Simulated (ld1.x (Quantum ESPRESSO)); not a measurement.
**Pseudopotential generation for Li**

Lithium (Li, Z = 3), core [He], reference valence 2s1 2p0, valence charge 1. Computed at this level: TM potential, PW91, scalar-relativistic, made with ld1.x (Quantum ESPRESSO) 7.5.

The input:
```
 &input
   title='Li', zed=3., rel=1, dft='PW91', iswitch=3,
   config='[He] 2s1 2p0 3d-2',
   nld=3, rlderiv=4.55, eminld=-2.0, emaxld=5.0, deld=0.02
 /
 &inputp
   pseudotype=2, tm=.true., lloc=0,
   nlcc=.true., rcore=1.75,
   file_pseudopw='Li.UPF', file_wfcaegen='ae.wfc', file_wfcncgen='nc.wfc', file_beta='beta', file_chi='chi'
 /
3
2P  2  1   0.00   0.00  4.20  4.20  0.0
3D  3  2  -2.00   0.20  3.52  3.52  0.0
2S  1  0   1.00   0.00  3.35  3.35  0.0
 &test
   configts(1)='2s1 2p0'
 /
```

Input of the test run:
```
 &input
   title='Li', zed=3., rel=1, dft='PW91', iswitch=2,
   config='[He] 2s1 2p0 3d-2'
 /
 &test
   file_pseudo='Li.UPF', nconf=3,
   configts(1)='2s1 2p0',
   configts(2)='2s0.5 2p0',
   configts(3)='2s0 2p1'
 /
```

Run as:
```bash
ld1.x < Li.in > Li.out
```

Log:
```
     Program LD1 v.7.5
     --------------------------- All-electron run ----------------------------

     Li
     scalar relativistic calculation

     atomic number is  3.00
     dft =PW91   lsd =0 sic =0 latt =0  beta=0.20 tr2=1.0E-14
     Exchange-correlation= PW91
                           (   1   4   2   2   0   0   0)
     mesh =1017 r(mesh) =  99.62247 a.u. xmin = -7.00 dx = 0.01250
     1 Ry =  13.60569312 eV, c = 137.03599908

     n l     nl                  e(Ry)          e(Ha)          e(eV)
     1 0     1S 1( 2.00)        -3.8248        -1.9124       -52.0389
     2 0     2S 1( 1.00)        -0.2123        -0.1062        -2.8885
     2 1     2P 1( 0.00)        -0.0817        -0.0408        -1.1113

     final scf error:  9.6E-15 reached in  17 iterations

     Etot =     -14.930285 Ry,      -7.465142 Ha,    -203.136870 eV

     Ekin =      14.831755 Ry,       7.415877 Ha,     201.796301 eV
     Encl =     -34.229183 Ry,     -17.114592 Ha,    -465.711764 eV
     Eh   =       8.069554 Ry,       4.034777 Ha,     109.791875 eV
     Exc  =      -3.602410 Ry,      -1.801205 Ha,     -49.013282 eV

     normalization and overlap integrals

     s(1S/1S) =  1.000000  <r> =   0.5811  <r2> =    0.4643  r(max) =   0.3593
     s(2S/2S) =  1.000000  <r> =   3.9162  <r2> =   18.3204  r(max) =   3.1233
     s(2P/2P) =  1.000000  <r> =   5.1058  <r2> =   32.2285  r(max) =   3.8628

     ------------------------ End of All-electron run ------------------------

     --------------------- Generating NC pseudopotential ---------------------

      Generating local pot.: lloc=0, matching radius rcloc =   3.3500

      Computing core charge for nlcc:

       r > 1.76 : true rho core
       r < 1.76 : rho core = a sin(br)/r    a=   0.10  b=   1.57

      Integrated core pseudo-charge :   0.13

      Wfc   2P  rcut= 4.164  Using Troullier-Martins method

      Wfc   3D  rcut= 3.495  Using Troullier-Martins method

     ------------------- End of pseudopotential generation -------------------

     --------------------------- All-electron run ----------------------------

     Li
     scalar relativistic calculation

     atomic number is  3.00
     dft =PW91   lsd =0 sic =0 latt =0  beta=0.20 tr2=1.0E-14
     Exchange-correlation= PW91
                           (   1   4   2   2   0   0   0)
     mesh =1017 r(mesh) =  99.62247 a.u. xmin = -7.00 dx = 0.01250
     1 Ry =  13.60569312 eV, c = 137.03599908

     n l     nl                  e(Ry)          e(Ha)          e(eV)
     1 0     1S 1( 2.00)        -3.8248        -1.9124       -52.0389
     2 0     2S 1( 1.00)        -0.2123        -0.1062        -2.8885
     2 1     2P 1( 0.00)        -0.0817        -0.0408        -1.1113

     final scf error:  9.6E-15 reached in  17 iterations

     Etot =     -14.930285 Ry,      -7.465142 Ha,    -203.136870 eV

     Ekin =      14.831755 Ry,       7.415877 Ha,     201.796301 eV
     Encl =     -34.229183 Ry,     -17.114592 Ha,    -465.711764 eV
     Eh   =       8.069554 Ry,       4.034777 Ha,     109.791875 eV
     Exc  =      -3.602410 Ry,      -1.801205 Ha,     -49.013282 eV

     normalization and overlap integrals

     s(1S/1S) =  1.000000  <r> =   0.5811  <r2> =    0.4643  r(max) =   0.3593
     s(2S/2S) =  1.000000  <r> =   3.9162  <r2> =   18.3204  r(max) =   3.1233
     s(2P/2P) =  1.000000  <r> =   5.1058  <r2> =   32.2285  r(max) =   3.8628

     ------------------------ End of All-electron run ------------------------

     Computing logarithmic derivative in   4.57294
     Computing logarithmic derivative in   4.57294
     Computing the partial wave expansion
       no projector for channel:   0
     R is outside the sphere for l=    1 j= 0.00
     R is outside the sphere for l=    2 j= 0.00

     ---------------------- Testing the pseudopotential ----------------------

     Li
     scalar relativistic calculation

     atomic number is  3.00   valence charge is  1.00
     dft =PW91   lsd =0 sic =0 latt =0  beta=0.20 tr2=1.0E-14
     mesh =1017 r(mesh) =  99.62247 xmin = -7.00 dx = 0.01250

     n l     nl             e AE (Ry)        e PS (Ry)    De AE-PS (Ry)
     1 0     2S   1( 1.00)       -0.21230       -0.21230        0.00000
     2 1     2P   1( 0.00)       -0.08168       -0.08168        0.00000

     eps = 6.2E-15  iter = 10

     Etot =     -14.930285 Ry,      -7.465142 Ha,    -203.136870 eV
     Etotps =    -0.431985 Ry,      -0.215993 Ha,      -5.877459 eV

     Ekin =       0.134422 Ry,       0.067211 Ha,       1.828905 eV
     Encl =      -0.526443 Ry,      -0.263221 Ha,      -7.162619 eV
     Ehrt =       0.231764 Ry,       0.115882 Ha,       3.153315 eV
     Ecxc =      -0.271729 Ry,      -0.135864 Ha,      -3.697059 eV
     (Ecc =      -0.043400 Ry,      -0.021700 Ha,      -0.590491 eV)

     ---------------------- End of pseudopotential test ----------------------
```

Output of the test run (extracts):
```
     ---------------------- Testing the pseudopotential ----------------------

     Li
     scalar relativistic calculation

     atomic number is  3.00   valence charge is  1.00
     dft =PW91   lsd =0 sic =0 latt =0  beta=0.20 tr2=1.0E-14
     mesh =1017 r(mesh) =  99.62247 xmin = -7.00 dx = 0.01250

     n l     nl             e AE (Ry)        e PS (Ry)    De AE-PS (Ry)
     1 0     2S   1( 1.00)       -0.21230       -0.21230        0.00000
     2 1     2P   1( 0.00)       -0.08168       -0.08168        0.00000

     eps = 9.9E-15  iter =  9

     Etot =     -14.930285 Ry,      -7.465142 Ha,    -203.136871 eV
     Etotps =    -0.431985 Ry,      -0.215993 Ha,      -5.877459 eV

     Ekin =       0.134422 Ry,       0.067211 Ha,       1.828904 eV
     Encl =      -0.526443 Ry,      -0.263221 Ha,      -7.162619 eV
     Ehrt =       0.231764 Ry,       0.115882 Ha,       3.153314 eV
     Ecxc =      -0.271729 Ry,      -0.135864 Ha,      -3.697059 eV
     (Ecc =      -0.043400 Ry,      -0.021700 Ha,      -0.590491 eV)

     ---------------------- End of pseudopotential test ----------------------

     ---------------------- Testing the pseudopotential ----------------------

     Li
     scalar relativistic calculation

     atomic number is  3.00   valence charge is  1.00
     dft =PW91   lsd =0 sic =0 latt =0  beta=0.20 tr2=1.0E-14
     mesh =1017 r(mesh) =  99.62247 xmin = -7.00 dx = 0.01250

     n l     nl             e AE (Ry)        e PS (Ry)    De AE-PS (Ry)
     1 0     2S   1( 0.50)       -0.39345       -0.39124       -0.00221
     2 1     2P   1( 0.00)       -0.24697       -0.24393       -0.00304

     eps = 8.7E-15  iter = 13

     Etot =     -14.779255 Ry,      -7.389628 Ha,    -201.082011 eV
     Etotps =    -0.281337 Ry,      -0.140668 Ha,      -3.827782 eV
     dEtot_ae =       0.151029 Ry
     dEtot_ps =       0.150648 Ry,   Delta E=       0.000381 Ry

     Ekin =       0.080506 Ry,       0.040253 Ha,       1.095336 eV
     Encl =      -0.274737 Ry,      -0.137369 Ha,      -3.737991 eV
     Ehrt =       0.063448 Ry,       0.031724 Ha,       0.863250 eV
     Ecxc =      -0.150553 Ry,      -0.075276 Ha,      -2.048376 eV
     (Ecc =      -0.043400 Ry,      -0.021700 Ha,      -0.590491 eV)

     ---------------------- End of pseudopotential test ----------------------

     ---------------------- Testing the pseudopotential ----------------------

     Li
     scalar relativistic calculation

     atomic number is  3.00   valence charge is  1.00
     dft =PW91   lsd =0 sic =0 latt =0  beta=0.20 tr2=1.0E-14
     mesh =1017 r(mesh) =  99.62247 xmin = -7.00 dx = 0.01250

     n l     nl             e AE (Ry)        e PS (Ry)    De AE-PS (Ry)
     1 0     2S   1( 0.00)       -0.24705       -0.24817        0.00112
     2 1     2P   1( 1.00)       -0.11578       -0.11583        0.00005

     eps = 6.8E-15  iter = 13

     Etot =     -14.798891 Ry,      -7.399446 Ha,    -201.349171 eV
     Etotps =    -0.300068 Ry,      -0.150034 Ha,      -4.082630 eV
     dEtot_ae =       0.131393 Ry
     dEtot_ps =       0.131917 Ry,   Delta E=      -0.000524 Ry

     Ekin =       0.268681 Ry,       0.134340 Ha,       3.655588 eV
     Encl =      -0.458202 Ry,      -0.229101 Ha,      -6.234162 eV
     Ehrt =       0.185546 Ry,       0.092773 Ha,       2.524481 eV
     Ecxc =      -0.227303 Ry,      -0.113651 Ha,      -3.092613 eV
     (Ecc =      -0.043400 Ry,      -0.021700 Ha,      -0.590491 eV)
     Epseu=      -0.068789 Ry,      -0.034395 Ha,      -0.935924 eV

     ---------------------- End of pseudopotential test ----------------------
```

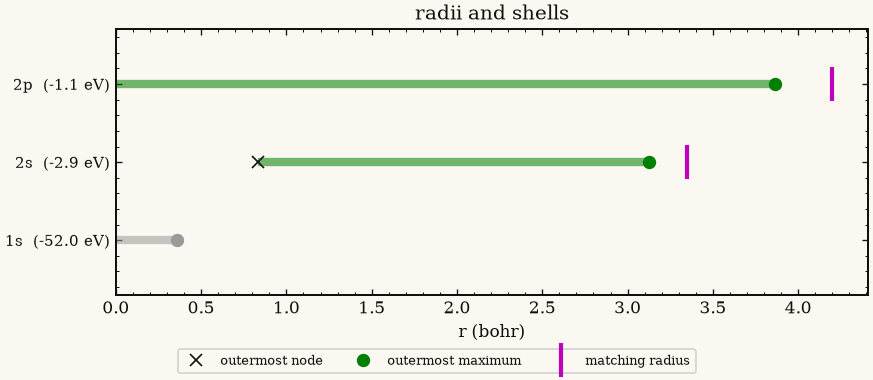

Outer shells of the all-electron reference atom: each bar runs from the outermost node (or the nucleus) to the outermost maximum of u(r); the tick is the radius chosen for the pseudo-wave. Shells without a tick have no pseudo-wave of their own. Levels, nodes and maxima are from ld1.x, scalar-relativistic.

- Radii against the shells: 2s: 3.35 bohr, outside the maximum; 2p: 4.20 bohr, outside the maximum.

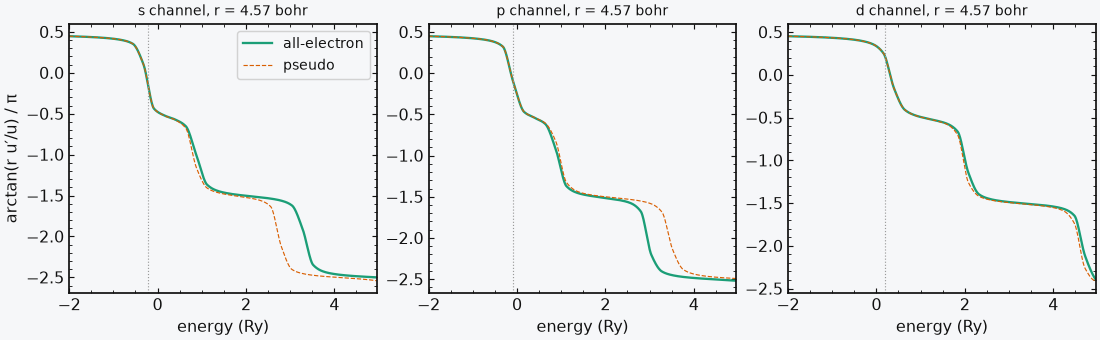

Unwrapped phase arctan(r u′/u) in units of π against energy, all-electron (solid) and pseudo (dashed); the pseudo phase is matched to the all-electron one at the reference energy. Here u = r R(r). The dotted line marks the reference energy of the channel.

- Poles, where the radial function vanishes at the test radius: s: all-electron at 0.1, 1.9 and 4.9 Ry, pseudo at 0.1, 1.7 and 4.1 Ry; p: all-electron at 0.2, 1.8 and 4.4 Ry, pseudo at 0.2 and 2.0 Ry; d: all-electron at 1.1 and 3.2 Ry, pseudo at 1.0 and 3.1 Ry.
- Range over which the phases agree within 0.05 rad: s: up to about 0.6 Ry; p: up to about 0.7 Ry; d: up to about 1.7 Ry.
- Ghost states: Going away from the reference energies, the phases part by more than π/2 in: s at about 2.8 Ry (above its reference energy, pseudo phase lower); p at about 3.0 Ry (above its reference energy, pseudo phase higher). Such a step is either a state that only one of the two atoms has or an ordinary level shifted in energy. The separate test gives: no ghost state below the valence levels in the p, d, s, f channels.

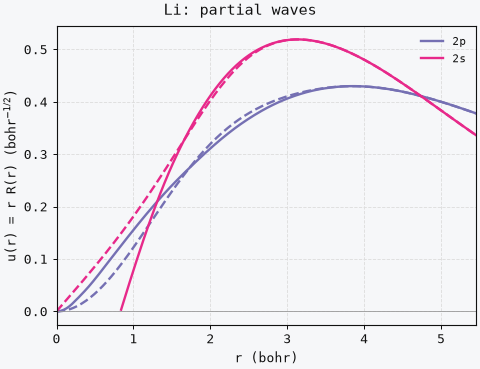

Pseudo-waves (dashed) against the all-electron radial functions (solid). The innermost oscillations of some all-electron curves aren't drawn. Reference configuration 2s1 2p0.

- Matching radii: 2p at 4.20 bohr; 2s at 3.35 bohr. The curves merge smoothly, so the plot gives these only roughly.
- Nodes of the pseudo-waves: 2p has no node; 2s has no node.

Summary:

- outcome: generated
- cutoffs needed: 6 Ry or less and 6 Ry or less (the cutoffs, on a coarse ladder, from which the occupation-weighted sum of valence levels, in a spherical-Bessel basis at the reference potential, stays within 10 and 1 mRy of its value at 400 Ry); ghost states and empty shells don't enter this sum
- ghost test: no ghost state below the valence levels in the p, d, s, f channels (spherical-Bessel basis up to 400 Ry, 20 bohr box)
- largest excitation error: -7.1 meV (all-electron minus pseudo) for 2s0 2p1, out of 2 test configurations
- range over which the phases arctan(r u′/u) at the test radius agree within 0.05 rad (a looser test near the poles than one of phase shifts): s: up to about 0.6 Ry; p: up to about 0.7 Ry; d: up to about 1.7 Ry
- hardware: 1 CPU thread, shared host
- wall time: 2.5 s
